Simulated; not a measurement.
CH8AlP: geometry relaxation

System: CH8AlP.
Method: RKS PBE/def2-SVP.

The input holds or restrains some coordinates. It belongs to a series of runs on one base structure; here: pulled along the bonds that form and break, towards end B. Figures and captions count atoms from 1; the log counts them from 0 in places.

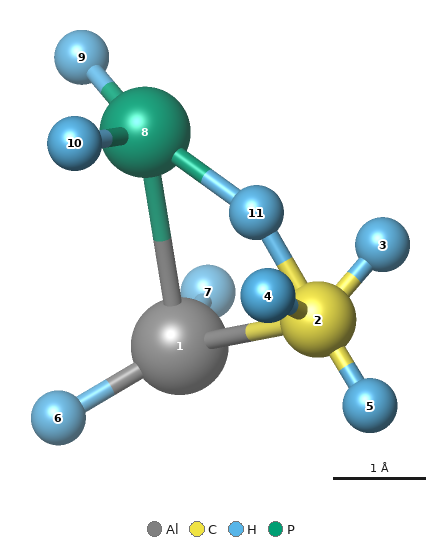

Figure 1. The input geometry (ball-and-stick view, seen at a tilt; atoms are numbered from 1 in the order of the input). Sticks mark near contacts. Bond lengths as drawn: Al–C 2.32 Å, Al–H 1.56 Å, Al–P 2.58 Å, C–H 1.11 to 1.35 Å and H–P 1.42 to 1.67 Å.

## The input
```yaml
crystal:
  periodic: [false, false, false]
  atoms:
    - { symbol: Al, position_ang: [0.0, 0.0, 0.0] }
    - { symbol: C, position_ang: [0.0, 0.0, 2.32] }
    - { symbol: H, position_ang: [-0.9996, -0.3092, 2.6905] }
    - { symbol: H, position_ang: [0.7676, -0.7111, 2.6905] }
    - { symbol: H, position_ang: [0.232, 1.0203, 2.6905] }
    - { symbol: H, position_ang: [1.351, 0.0, -0.78] }
    - { symbol: H, position_ang: [-1.351, 0.0, -0.78] }
    - { symbol: P, position_ang: [-0.3304, -2.426, 0.8135] }
    - { symbol: H, position_ang: [-0.8976, -3.2031, -0.2309] }
    - { symbol: H, position_ang: [0.9248, -2.9767, 1.1843] }
    - { symbol: H, position_ang: [-0.178, -1.3067, 2.0368] }
basis:
  gaussian: { orbitals: def2-SVP }
hamiltonian:
  xc: pbe
relax:
  f_tol: 0.15
  max_steps: 25
  restrain:
    - { distance: [0, 7], at: 2.28, k: 30.0 }
    - { distance: [10, 1], at: 1.11, k: 30.0 }
    - { distance: [0, 1], at: 3.17, k: 30.0 }
    - { distance: [10, 7], at: 2.62, k: 30.0 }
```

Machine: 2 threads of Arm Neoverse V1, 24 GiB of memory available, shared host.

Launch command:
```bash
dft run input.yaml --threads 2 --pin off --max-ram 3072MiB --backend cpu --events-out ev --progress --plain --runs-dir out
```

## What the program printed
```
The last accepted step is kept in [file] (removed where the run ends without a failure and the disk answers)
Engine: dft, aarch64-unknown-linux-gnu
Functional definition: PBE
  parameter kappa = 0.804
  parameter beta = 0.06672455060314922
  exchange = pbe_x(kappa = kappa, mu = beta*pi^2/3)
  correlation = pbe_c(beta = beta)
1022 factors; their error is unknown
mean field evaluation 1: about -17025.9044 eV, gradient 5.3e1 eV
mean field evaluation 2: about -17008.6787 eV, gradient 8.4e1 eV
mean field evaluation 4: about -17033.4126 eV, gradient 6.8e0 eV
mean field evaluation 8: about -17033.6074 eV, gradient 1.5e-1 eV
mean field evaluation 16: about -17033.5752 eV, gradient 1.5e-4 eV
mean field -17033.57517287 eV, -625.9723418311 hartree, gradient 3.0e-5 eV, S^2 0.000000; 0 other end points of the search recorded, 0 dependent functions left out
the calculation of the forces begins
reference -17033.57521169 eV, -625.9723432577 hartree; 21, 21 occupied and 69, 69 virtual orbitals, 1022 factors
relax step   1: F+E_penalty+E_count = -17033.57517287 eV  Δ(F+E_penalty+E_count) = +0.000e0 eV  max|allowed force component| = 1.755e0 eV/Å  E_restraint = 26.72098621 eV  max|allowed force component, restraints' pulls added| = 2.528e1 eV/Å  Δτ_max = 0.0000 Å  (26 SCF iters, accepted)
  distance Al 0 - P 7 = 2.5800 Å
  distance H 10 - C 1 = 1.3488 Å
  distance Al 0 - C 1 = 2.3200 Å
  distance H 10 - P 7 = 1.6651 Å
these checks for a lower state are left out or cut short: starts, cluster_reference, orbital_swaps, neighbouring_geometries, increment
1022 factors; their error is unknown
mean field -17032.78165563 eV, -625.9431806103 hartree, gradient 8.8e-6 eV, S^2 0.000000; 0 other end points of the search recorded, 0 dependent functions left out
[... from here on the field's lines of each further geometry are left out, up to the last ...]
relax step   2: F+E_penalty+E_count = -17032.78165563 eV  Δ(F+E_penalty+E_count) = +7.935e-1 eV  max|allowed force component| = 2.597e0 eV/Å  E_restraint = 11.59344208 eV  max|allowed force component, restraints' pulls added| = 1.458e1 eV/Å  Δτ_max = 0.1949 Å  (34 SCF iters, accepted)
relax step   3: F+E_penalty+E_count = -17032.18427229 eV  Δ(F+E_penalty+E_count) = +5.974e-1 eV  max|allowed force component| = 3.596e0 eV/Å  E_restraint = 2.67544495 eV  max|allowed force component, restraints' pulls added| = 7.065e0 eV/Å  Δτ_max = 0.1948 Å  (32 SCF iters, accepted)
relax step   4: F+E_penalty+E_count = -17033.22739526 eV  Δ(F+E_penalty+E_count) = -1.043e0 eV  max|allowed force component| = 4.348e0 eV/Å  E_restraint = 0.20909299 eV  max|allowed force component, restraints' pulls added| = 2.272e0 eV/Å  Δτ_max = 0.1901 Å  (32 SCF iters, accepted)
relax step   5: F+E_penalty+E_count = -17034.76479534 eV  Δ(F+E_penalty+E_count) = -1.537e0 eV  max|allowed force component| = 3.146e0 eV/Å  E_restraint = 0.08062079 eV  max|allowed force component, restraints' pulls added| = 2.669e0 eV/Å  Δτ_max = 0.1974 Å  (26 SCF iters, accepted)
relax step   6: F+E_penalty+E_count = -17035.80456032 eV  Δ(F+E_penalty+E_count) = -1.040e0 eV  max|allowed force component| = 2.047e0 eV/Å  E_restraint = 0.04435110 eV  max|allowed force component, restraints' pulls added| = 2.498e0 eV/Å  Δτ_max = 0.1948 Å  (26 SCF iters, accepted)
relax step   7: F+E_penalty+E_count = -17036.37734917 eV  Δ(F+E_penalty+E_count) = -5.728e-1 eV  max|allowed force component| = 9.814e-1 eV/Å  E_restraint = 0.02895197 eV  max|allowed force component, restraints' pulls added| = 1.366e0 eV/Å  Δτ_max = 0.1909 Å  (26 SCF iters, accepted)
relax step   8: F+E_penalty+E_count = -17036.64963444 eV  Δ(F+E_penalty+E_count) = -2.723e-1 eV  max|allowed force component| = 7.467e-1 eV/Å  E_restraint = 0.01534101 eV  max|allowed force component, restraints' pulls added| = 8.905e-1 eV/Å  Δτ_max = 0.2000 Å  (26 SCF iters, accepted)
relax step   9: F+E_penalty+E_count = -17036.72359566 eV  Δ(F+E_penalty+E_count) = -7.396e-2 eV  max|allowed force component| = 1.305e0 eV/Å  E_restraint = 0.00892979 eV  max|allowed force component, restraints' pulls added| = 7.798e-1 eV/Å  Δτ_max = 0.1949 Å  (26 SCF iters, accepted)
relax step  10: F+E_penalty+E_count = -17036.77789662 eV  Δ(F+E_penalty+E_count) = -5.430e-2 eV  max|allowed force component| = 5.591e-1 eV/Å  E_restraint = 0.00747877 eV  max|allowed force component, restraints' pulls added| = 1.718e-1 eV/Å  Δτ_max = 0.1407 Å  (25 SCF iters, accepted)
relax step  11: F+E_penalty+E_count = -17036.77427887 eV  Δ(F+E_penalty+E_count) = +3.618e-3 eV  max|allowed force component| = 6.364e-1 eV/Å  E_restraint = 0.00602347 eV  max|allowed force component, restraints' pulls added| = 2.850e-1 eV/Å  Δτ_max = 0.1371 Å  (25 SCF iters, rejected (line search))
the calculation of the forces begins
reference -17036.78639675 eV, -626.0903521319 hartree; 21, 21 occupied and 69, 69 virtual orbitals, 1022 factors
relax step  12: F+E_penalty+E_count = -17036.78635515 eV  Δ(F+E_penalty+E_count) = -8.459e-3 eV  max|allowed force component| = 6.943e-1 eV/Å  E_restraint = 0.00605134 eV  max|allowed force component, restraints' pulls added| = 7.491e-2 eV/Å  Δτ_max = 0.0668 Å  (26 SCF iters, accepted)
```

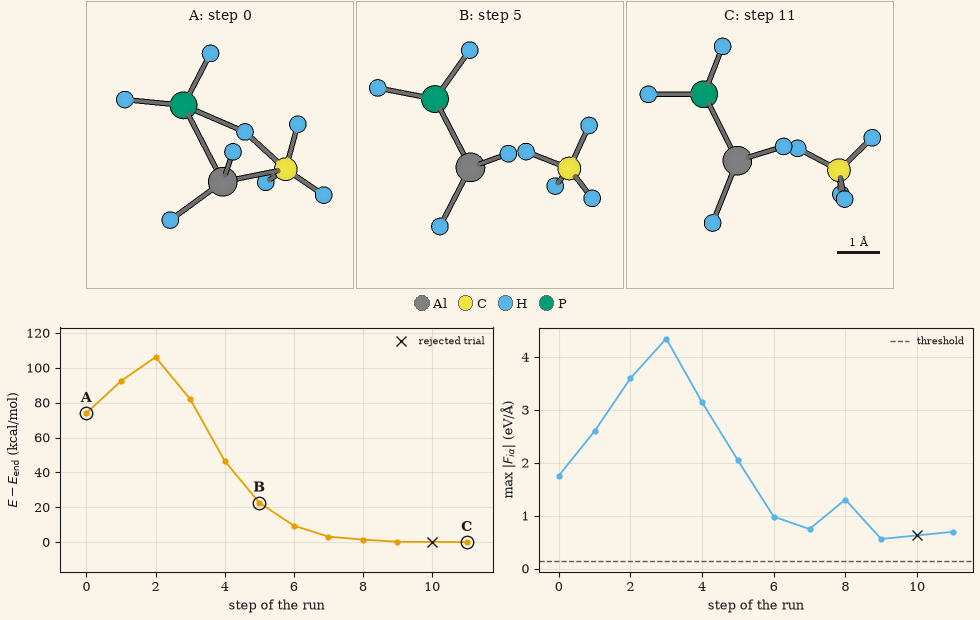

Figure 2. Frames of the restrained relaxation (ball-and-stick view, seen at a tilt) above the curves, on which the letters mark them (the first geometry is step 0 here and step 1 in the log).

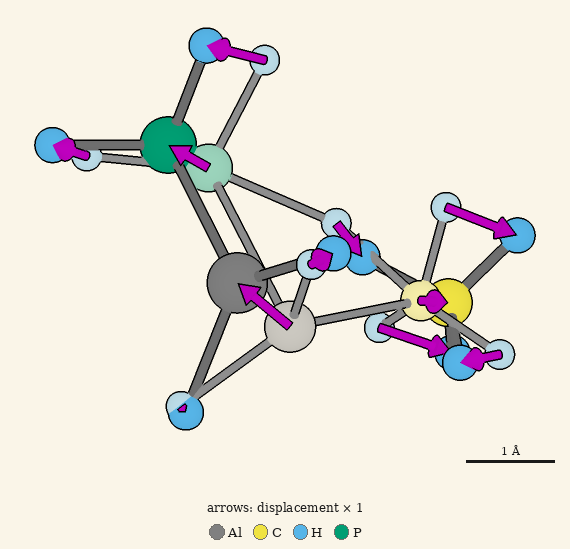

Figure 3. Start (faint) and end (solid) with the displacements as pink arrows, at true length (ball-and-stick view, seen at a tilt). The two geometries are laid on each other by the best rigid fit. The largest move after the best rigid fit is that of H3, 0.95 Å. Largest moves by element: H 0.95 Å, Al 0.79 Å, P 0.54 Å, C 0.47 Å. Distances before and after: P8–H11 1.665 → 2.627 Å, Al1–C2 2.320 → 3.168 Å, Al1–P8 2.580 → 2.298 Å, C2–H11 1.349 → 1.114 Å. Among the angles that change: H5–C2–H11 171.2° → 112.0°, H4–C2–H11 62.7° → 107.9°, H3–C2–H11 71.4° → 107.7°. The energy falls by 74.1 kcal/mol in 11 geometry steps. The largest force component goes from 1.8 to 0.69 eV/Å. The line search rejected the trial step at point 10 (counted from 0) and went back. (Atoms are counted from 1 in the order of the input.)

```
  distance Al 0 - P 7 = 2.2982 Å
  distance H 10 - C 1 = 1.1139 Å
  distance Al 0 - C 1 = 3.1676 Å
  distance H 10 - P 7 = 2.6272 Å
1022 factors; their error is unknown
mean field -17036.78635515 eV, -626.0903506032 hartree, gradient 9.1e-6 eV, S^2 0.000000; 1 other end points of the search recorded, 0 dependent functions left out
the calculation of the forces begins
reference -17036.78639675 eV, -626.0903521319 hartree; 21, 21 occupied and 69, 69 virtual orbitals, 1022 factors
Total energy: -17036.78639675 eV, -626.0903521319 hartree
Atom 0 at    -0.055055    -0.716459    -0.280298 Å, force     0.086794     0.524070    -0.127661 eV/Å
Atom 1 at    -0.043845     0.055821     2.791735 Å, force     0.028934     0.009258    -0.079256 eV/Å
Atom 2 at    -0.911413     0.231421     3.453280 Å, force    -0.001691     0.018646     0.008889 eV/Å
Atom 3 at     0.866251    -0.139865     3.388806 Å, force    -0.013463     0.029021     0.000444 eV/Å
Atom 4 at     0.122985     0.948420     2.155014 Å, force    -0.015883    -0.037725     0.016955 eV/Å
Atom 5 at     1.403472    -0.059770    -0.343662 Å, force     0.014516     0.010340     0.008605 eV/Å
Atom 6 at    -1.344413     0.114041    -0.748155 Å, force     0.011947    -0.003510     0.006490 eV/Å
Atom 7 at    -0.409628    -2.853201     0.487962 Å, force    -0.076241    -0.694289     0.043454 eV/Å
Atom 8 at    -0.809873    -3.353074    -0.804759 Å, force    -0.022623     0.002398     0.008472 eV/Å
Atom 9 at     0.958046    -3.285613     0.349311 Å, force    -0.013411     0.019291    -0.015367 eV/Å
Atom 10 at    -0.257727    -0.854220     2.185965 Å, force     0.001120     0.122501     0.128974 eV/Å
Dipole moment:     0.089885     0.032819     0.027152 e Å
```

## Trajectory as extended XYZ (Å, eV, eV/Å), 10 of the 12 frames kept, from step=1 to step=12
```
11
Properties=species:S:1:pos:R:3:forces:R:3 step=1 energy=-17033.57517
Al    0.0000    0.0000    0.0000    0.1637  -1.7552   1.6884
C     0.0000    0.0000    2.3200   -0.4012   1.0650  -1.4046
H    -0.9996   -0.3092    2.6905   -0.1443   0.6093   0.5069
H     0.7676   -0.7111    2.6905    0.7349   0.3608   0.8673
H     0.2320    1.0203    2.6905    0.2112  -0.1355   0.2264
H     1.3510    0.0000   -0.7800    0.6112   0.4704  -0.0802
H    -1.3510    0.0000   -0.7800   -0.6941   0.5015  -0.0236
P    -0.3304   -2.4260    0.8135    0.7841   0.7686  -0.1522
H    -0.8976   -3.2031   -0.2309   -0.1830  -0.4820   0.3504
H     0.9248   -2.9767    1.1843    0.2051  -0.4801  -0.5728
H    -0.1780   -1.3067    2.0368   -1.2878  -0.9227  -1.4059
11
Properties=species:S:1:pos:R:3:forces:R:3 step=2 energy=-17032.78166
Al   -0.0069   -0.1020   -0.1413    0.2509  -1.9305   2.1581
C    -0.0040    0.0019    2.4672   -0.2591   0.1985  -2.2173
H    -1.0165   -0.3052    2.7104   -0.9389   0.4609   1.3670
H     0.7856   -0.7137    2.7138    1.2333   0.0618   1.6923
H     0.2382    1.0329    2.7077    0.3138   0.4213   0.0671
H     1.3675    0.0048   -0.7890    1.0422   0.6299  -0.3386
H    -1.3705    0.0053   -0.7894   -1.2296   0.6680  -0.3788
P    -0.3124   -2.4542    0.6625    1.0444   2.5969   2.1778
H    -0.9117   -3.2299   -0.2534   -0.6092  -1.8337  -1.2621
H     0.9235   -2.9835    1.1719   -0.0458  -0.4913  -0.7934
H    -0.1741   -1.1690    2.1747   -0.8021  -0.7817  -2.4720
11
Properties=species:S:1:pos:R:3:forces:R:3 step=3 energy=-17032.18427
Al   -0.0095   -0.2409   -0.2778    0.2134  -1.6511   1.4406
C    -0.0068    0.0126    2.6164    0.2006   0.4236  -0.8684
H    -1.0428   -0.2918    2.7572   -1.0173   0.4754   1.8274
H     0.8151   -0.7097    2.7665    1.0404   0.2479   2.1231
H     0.2474    1.0555    2.7047    0.2484   0.5526  -0.5048
H     1.3958    0.0230   -0.7997    0.9959   0.7440  -0.2506
H    -1.4032    0.0248   -0.8009   -1.1460   0.7546  -0.3958
P    -0.2896   -2.4649    0.5065    1.3250   2.5205   3.0046
H    -0.9265   -3.2884   -0.2989   -0.8494  -2.3508  -1.8094
H     0.9156   -2.9937    1.1474   -0.4572  -0.3197  -0.9704
H    -0.1768   -1.0390    2.3138   -0.5539  -1.3968  -3.5961
11
Properties=species:S:1:pos:R:3:forces:R:3 step=5 energy=-17034.76479
Al   -0.0090   -0.4578   -0.4064   -0.0412  -0.2391  -0.3089
C     0.0099    0.0609    2.7473   -0.4669  -2.6547   1.0700
H    -1.0402   -0.1833    3.1059    0.8307   1.0326   1.3800
H     0.8401   -0.6131    3.1400   -0.4305   1.3494   1.3264
H     0.2594    1.1170    2.6004   -0.0345  -0.1177  -0.8592
H     1.4413    0.1144   -0.7795   -0.0980   0.2158   0.2764
H    -1.4457    0.1137   -0.8177    0.1095   0.2247   0.0024
P    -0.2783   -2.5989    0.3102    0.3803   1.1133   1.7534
H    -0.9409   -3.5227   -0.4518   -0.1438  -1.1020  -0.7671
H     0.8891   -3.0811    1.0088   -0.2470  -0.4191  -0.7277
H    -0.2068   -0.8616    2.1781    0.1415   0.5968  -3.1456
11
Properties=species:S:1:pos:R:3:forces:R:3 step=6 energy=-17035.80456
Al   -0.0171   -0.4989   -0.3910   -0.0363  -0.0686  -0.6203
C     0.0091    0.0462    2.7732   -0.6346  -2.0472   0.6746
H    -1.0056   -0.1222    3.2555    0.9423   0.7185   0.4463
H     0.8293   -0.5485    3.2780   -0.4918   0.9578   0.3386
H     0.2557    1.1007    2.5535   -0.0710  -0.2772  -0.3439
H     1.4287    0.1359   -0.7394   -0.2110   0.0651   0.3585
H    -1.4353    0.1382   -0.8156    0.2023   0.0836   0.0860
P    -0.2846   -2.6603    0.2737   -0.0709   0.8146   1.2838
H    -0.9316   -3.6101   -0.5105    0.1097  -0.6032  -0.4811
H     0.8838   -3.1418    0.9404   -0.0213  -0.4545  -0.5563
H    -0.2136   -0.7518    2.0174    0.2825   0.8110  -1.1863
11
Properties=species:S:1:pos:R:3:forces:R:3 step=7 energy=-17036.37735
Al   -0.0496   -0.5802   -0.3800    0.2286   0.4317  -0.6262
C     0.0042    0.0451    2.7632   -0.4817  -0.6487   0.1681
H    -0.9422   -0.0336    3.3509    0.2867   0.2959  -0.0894
H     0.8095   -0.4590    3.3358    0.0424   0.2376  -0.0826
H     0.2518    1.0880    2.4956   -0.0064  -0.0867  -0.0178
H     1.3852    0.1705   -0.5568   -0.2770  -0.1713   0.2327
H    -1.4140    0.1897   -0.7727    0.1453  -0.1294   0.0683
P    -0.3376   -2.7369    0.3039   -0.3813  -0.1283   0.9814
H    -0.8710   -3.6952   -0.5989    0.2792   0.0030  -0.2747
H     0.8892   -3.2768    0.8094    0.0074  -0.1221  -0.4781
H    -0.2067   -0.6243    1.8848    0.1568   0.3182   0.1182
11
Properties=species:S:1:pos:R:3:forces:R:3 step=8 energy=-17036.64963
Al   -0.0659   -0.6745   -0.3531    0.1785   0.7160  -0.2870
C    -0.0016    0.0667    2.7548   -0.2895  -0.3084   0.2605
H    -0.9161    0.0863    3.3859    0.1338   0.1847  -0.0725
H     0.8234   -0.3736    3.3489    0.0450   0.1354  -0.1029
H     0.2545    1.0757    2.3821   -0.0128  -0.0977  -0.0306
H     1.3668    0.0784   -0.3803   -0.1609  -0.1512   0.0163
H    -1.4042    0.1273   -0.7351    0.0581  -0.0239  -0.0487
P    -0.4229   -2.7973    0.4036   -0.0774  -0.7467   0.6021
H    -0.8090   -3.5865   -0.7359    0.2632   0.1369  -0.0596
H     0.9373   -3.2490    0.6179   -0.2416  -0.0340  -0.3267
H    -0.2435   -0.6659    1.9465    0.1035   0.1888   0.0491
11
Properties=species:S:1:pos:R:3:forces:R:3 step=10 energy=-17036.77790
Al   -0.0782   -0.7210   -0.2755    0.1226   0.5003  -0.1628
C    -0.0409    0.0543    2.7946    0.0734   0.0205  -0.1788
H    -0.9154    0.2151    3.4491   -0.0058  -0.0045   0.0292
H     0.8624   -0.1867    3.3835   -0.0183   0.0109   0.0497
H     0.1519    0.9654    2.1974   -0.0110   0.0630   0.0055
H     1.3902   -0.0888   -0.3801   -0.0014   0.0267   0.0296
H    -1.3588    0.1172   -0.7542    0.0054  -0.0123   0.0265
P    -0.4211   -2.8617    0.4949   -0.1884  -0.5591   0.1841
H    -0.7737   -3.3413   -0.8138   -0.0033  -0.0704  -0.0882
H     0.9592   -3.2491    0.4053    0.0629  -0.0308  -0.0711
H    -0.2567   -0.8161    2.1340   -0.0361   0.0557   0.1763
11
Properties=species:S:1:pos:R:3:forces:R:3 step=11 energy=-17036.77428 accepted=F
Al   -0.0015   -0.7335   -0.2880   -0.1861   0.5896   0.0010
C    -0.0453    0.0609    2.7782   -0.0088   0.0135   0.0433
H    -0.9139    0.2182    3.4443    0.0038   0.0054  -0.0062
H     0.8690   -0.1053    3.3771    0.0068   0.0202  -0.0041
H     0.0930    0.9564    2.1420   -0.0042  -0.0177  -0.0385
H     1.4272   -0.0137   -0.2716    0.0452  -0.0676  -0.0465
H    -1.3252    0.0663   -0.7182    0.0697   0.0551  -0.0749
P    -0.4160   -2.8574    0.4867    0.0994  -0.6364   0.0070
H    -0.8767   -3.3672   -0.7814    0.0007   0.0332  -0.0068
H     0.9476   -3.2792    0.2846   -0.0268  -0.1155   0.0271
H    -0.2393   -0.8580    2.1814    0.0002   0.1203   0.0986
11
Properties=species:S:1:pos:R:3:forces:R:3 step=12 energy=-17036.78636
Al   -0.0551   -0.7165   -0.2803    0.0868   0.5241  -0.1277
C    -0.0438    0.0558    2.7917    0.0289   0.0093  -0.0793
H    -0.9114    0.2314    3.4533   -0.0017   0.0186   0.0089
H     0.8663   -0.1399    3.3888   -0.0135   0.0290   0.0004
H     0.1230    0.9484    2.1550   -0.0159  -0.0377   0.0170
H     1.4035   -0.0598   -0.3437    0.0145   0.0103   0.0086
H    -1.3444    0.1140   -0.7482    0.0119  -0.0035   0.0065
P    -0.4096   -2.8532    0.4880   -0.0762  -0.6943   0.0435
H    -0.8099   -3.3531   -0.8048   -0.0226   0.0024   0.0085
H     0.9580   -3.2856    0.3493   -0.0134   0.0193  -0.0154
H    -0.2577   -0.8542    2.1860    0.0011   0.1225   0.1290
```

## Summary

| quantity | value |
| --- | --- |
| outcome | converged under the restraints of the input |
| total energy | −17036.7864 eV |
| mean-field energy | −17036.7864 eV |
| largest force (length of the vector) at the end, held atoms and coordinates included | 0.700 eV/Å |
| wall time | 20 s (CPU time 38 s) |
| peak memory | 0.13 GiB |
